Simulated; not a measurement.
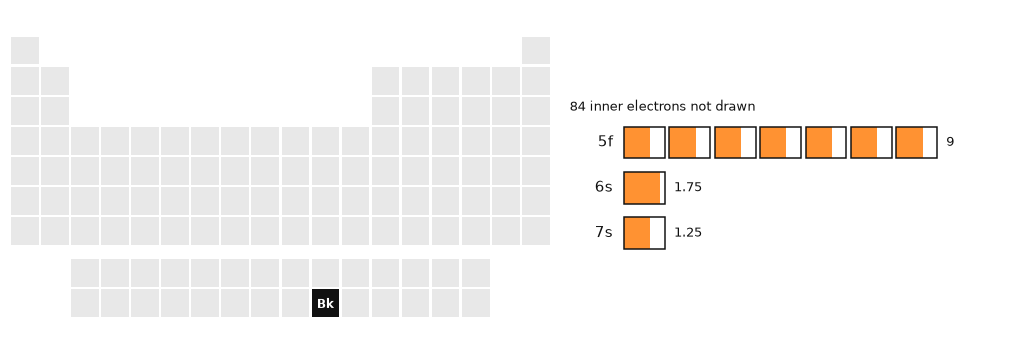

Left, the place of berkelium in the periodic table; right, the outer shells as the input fills them: a box for each of the 2l + 1 orbitals, shaded by the share of the shell that is filled, with the electron count at the right.

**Atomic calculation for Bk⁺**

- system: the berkelium ion Bk⁺ in the configuration [Xe] 4f14 5d10 5f9 6s1.75 6p6 7s1.25 (open shells shared over both j by 2j + 1).
- method: Dirac Kohn-Sham, LDA (Slater exchange, Perdew-Wang correlation), spin-unpolarised, spherical densities, finite nucleus (the in-house radial solver)

**Input**
```
Z 97
configuration [Xe] 4f14 5d10 5f9 6s1.75 6p6 7s1.25
relativity Dirac
functional lda,pw
spin unpolarised
j_filling average
nucleus finite rms 5.8153 fm
c 137.035999084
```

Energies in input and log are in hartree, lengths in bohr (the nuclear radius in fm).

Hardware: 1 CPU thread, shared host.

**The program's output**
```
1s1/2   1   2.0000       -4836.65982738
2s1/2   1   2.0000        -922.25681586
2p1/2   1   2.0000        -892.42113232
2p3/2   1   4.0000        -709.00809456
3s1/2   1   2.0000        -236.89472111
3p1/2   1   2.0000        -222.96394601
3p3/2   1   4.0000        -180.12380902
3d3/2   1   4.0000        -157.91388974
3d5/2   1   6.0000        -149.48783609
4s1/2   1   2.0000         -62.33529249
4p1/2   1   2.0000         -55.89688441
4p3/2   1   4.0000         -44.42218664
4d3/2   1   4.0000         -34.14975952
4d5/2   1   6.0000         -32.07929947
4f5/2   1   6.0000         -18.53417481
4f7/2   1   8.0000         -17.97071825
5s1/2   1   2.0000         -14.36090692
5p1/2   1   2.0000         -11.74377192
5p3/2   1   4.0000          -8.83860548
5d3/2   1   4.0000          -4.98935831
5d5/2   1   6.0000          -4.55724572
5f5/2   1   3.8571          -0.44943576
5f7/2   1   5.1429          -0.39497849
6s1/2   1   1.7500          -2.27949959
6p1/2   1   2.0000          -1.50915485
6p3/2   1   4.0000          -1.05539716
7s1/2   1   1.2500          -0.36386295
Etot -32182.635513769514
Ekin 40562.56871314891
Encl -84127.48706458454
Eh 11894.921628334105
Exc -512.6387906679904
err 1.8603904125507477e-08
it 15
```

**Orbitals**

| orbital | occupation | energy (eV) | ⟨r⟩ (bohr) | outer maximum (bohr) |
| --- | --- | --- | --- | --- |
| 1s | 2 | −131612.2 | 0.01261 | 0.00737 |
| 2s | 2 | −25095.9 | 0.05206 | 0.0447 |
| 2p1/2 | 2 | −24284.0 | 0.04178 | 0.0314 |
| 2p3/2 | 4 | −19293.1 | 0.05271 | 0.0410 |
| 3s | 2 | −6446.2 | 0.1359 | 0.127 |
| 3p1/2 | 2 | −6067.2 | 0.1271 | 0.117 |
| 3p3/2 | 4 | −4901.4 | 0.1467 | 0.136 |
| 3d3/2 | 4 | −4297.1 | 0.1261 | 0.104 |
| 3d5/2 | 6 | −4067.8 | 0.1318 | 0.109 |
| 4s | 2 | −1696.2 | 0.2939 | 0.281 |
| 4p1/2 | 2 | −1521.0 | 0.2910 | 0.276 |
| 4p3/2 | 4 | −1208.8 | 0.3290 | 0.313 |
| 4d3/2 | 4 | −929.262 | 0.3235 | 0.299 |
| 4d5/2 | 6 | −872.922 | 0.3346 | 0.310 |
| 4f5/2 | 6 | −504.341 | 0.3190 | 0.260 |
| 4f7/2 | 8 | −489.008 | 0.3244 | 0.264 |
| 5s | 2 | −390.780 | 0.6017 | 0.575 |
| 5p1/2 | 2 | −319.564 | 0.6214 | 0.588 |
| 5p3/2 | 4 | −240.511 | 0.7022 | 0.662 |
| 5d3/2 | 4 | −135.767 | 0.7740 | 0.705 |
| 5d5/2 | 6 | −124.009 | 0.8021 | 0.729 |
| 6s | 1.75 | −62.028 | 1.330 | 1.21 |
| 6p1/2 | 2 | −41.066 | 1.484 | 1.32 |
| 6p3/2 | 4 | −28.719 | 1.752 | 1.53 |
| 5f5/2 | 3.857 | −12.230 | 1.205 | 0.890 |
| 5f7/2 | 5.143 | −10.748 | 1.252 | 0.909 |
| 7s | 1.25 | −9.901 | 3.540 | 3.11 |

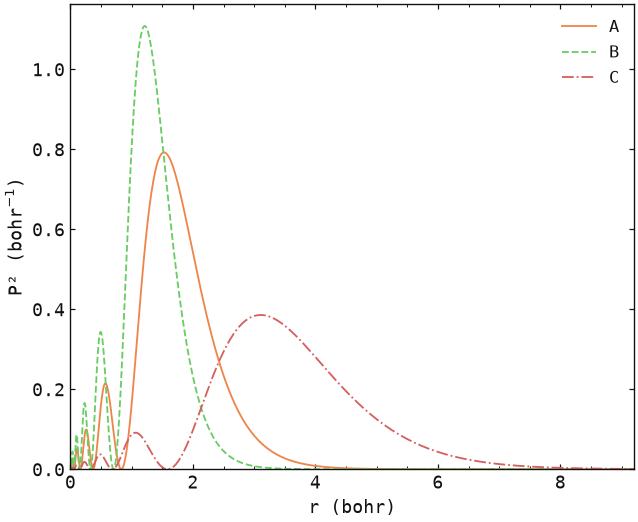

The radial probability densities P² (large components) of 6s, 6p3/2 and 7s. A is 6p3/2; B is 6s; C is 7s. 6s: outer maximum at 1.21 bohr, ⟨r⟩ = 1.33 bohr, 5 nodes, eigenvalue −62.0 eV; 6p3/2: outer maximum at 1.53 bohr, ⟨r⟩ = 1.75 bohr, 4 nodes, eigenvalue −28.7 eV; 7s: outer maximum at 3.11 bohr, ⟨r⟩ = 3.54 bohr, 6 nodes, eigenvalue −9.90 eV. The innermost lobes are too small to be seen at this scale.

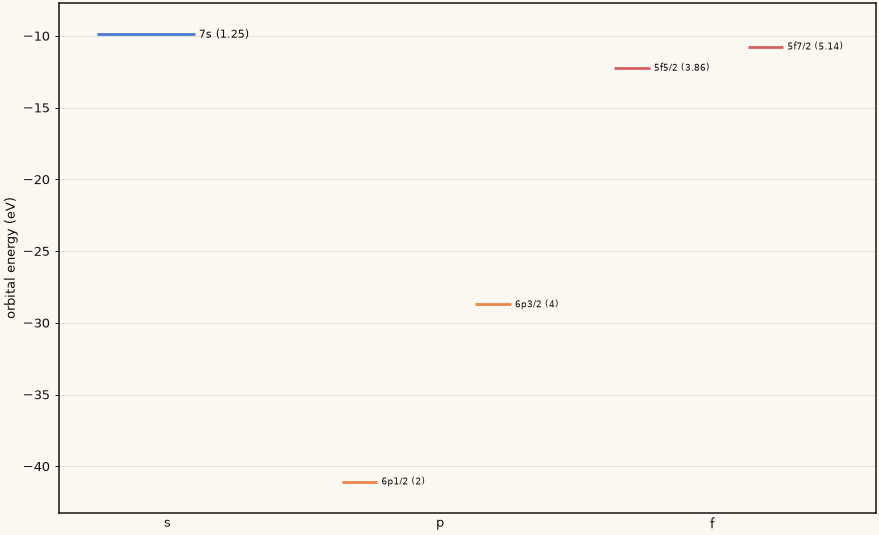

The outer levels are drawn (occupations in brackets, the lower j at the left of each column). The highest occupied level is 7s at −9.90 eV. From the top down the occupied levels run 7s (−9.90 eV), 5f7/2 (−10.7 eV), 5f5/2 (−12.2 eV), 6p3/2 (−28.7 eV), 6p1/2 (−41.1 eV). Spin-orbit splittings: 5f 1.48 eV, 6p 12.3 eV. The open 6s shell lies under a filled one.

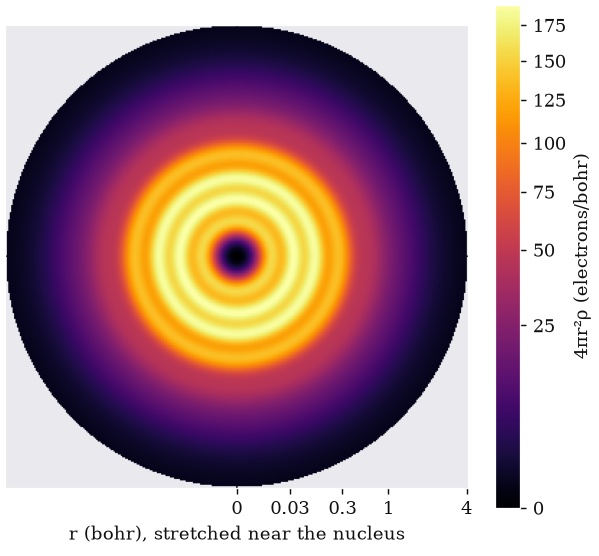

The radial density 4πr²ρ as a disc about the nucleus, with the radius drawn as r to the power 0.3. There are 4 maxima, at r = 0.00797, 0.0388, 0.109 and 0.267 bohr, parted by minima at 0.0168, 0.0685 and 0.192 bohr, inside which lie 2.1, 10.8 and 30.2 electrons. The configuration has 7 principal shells, so not every shell has a maximum of its own.

**Summary**

- outcome: converged
- total energy: −32182.6355 hartree
- kinetic energy: 40562.5687 hartree
- electron–nucleus energy: −84127.4871 hartree
- Hartree energy: 11894.9216 hartree
- exchange–correlation energy: −512.638791 hartree
- radius at density 0.001 e/bohr³: 4.56 bohr
- SCF iterations: 15

Timing: the run behind this took 0.22 s of wall time on one thread (processor not recorded).
